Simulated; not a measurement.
# Y on Ru(0001): the work function

The potential energy of an electron, averaged over planes parallel to the surface, for a clean slab of Ru(0001) and one with Y on its upper face (PBE). Zero is each slab's Fermi level.

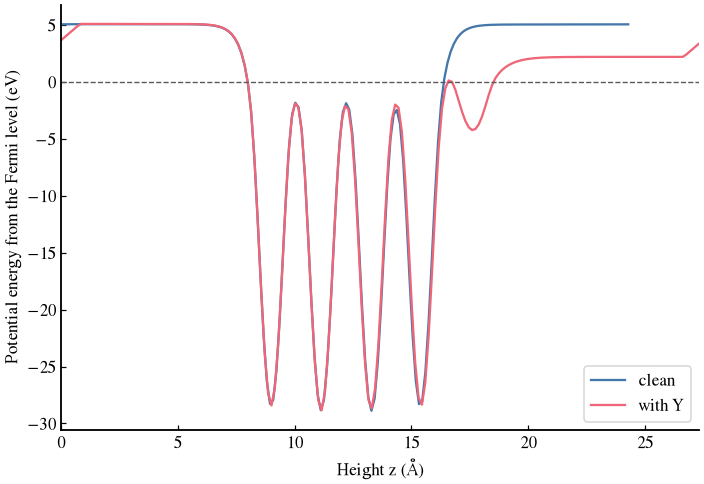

There is one Y atom to 25.3 Å² of surface. Y lowers the work function of the covered face from 5.05 to 2.20 eV; the bare lower face of the same slab stays at 5.09 eV. A drop means that the layer carries a dipole with its positive end outwards, of 0.40 e Å for each adsorbate. The slopes at the cell's edges are the counter-step of the dipole correction.

Values given without a source come from calculations.

Run times and hardware (PBE, cutoff 420 eV), all on 4 threads of Arm Neoverse V1, shared host:

| run | formula | atoms | k-mesh | wall time |
| --- | --- | --- | --- | --- |
| relaxation of atoms | Ru | 4 | 12×12×1 | 9 s |
| relaxation of atoms and DOS | YRu16 | 17 | 6×6×1 | 3.8 min |
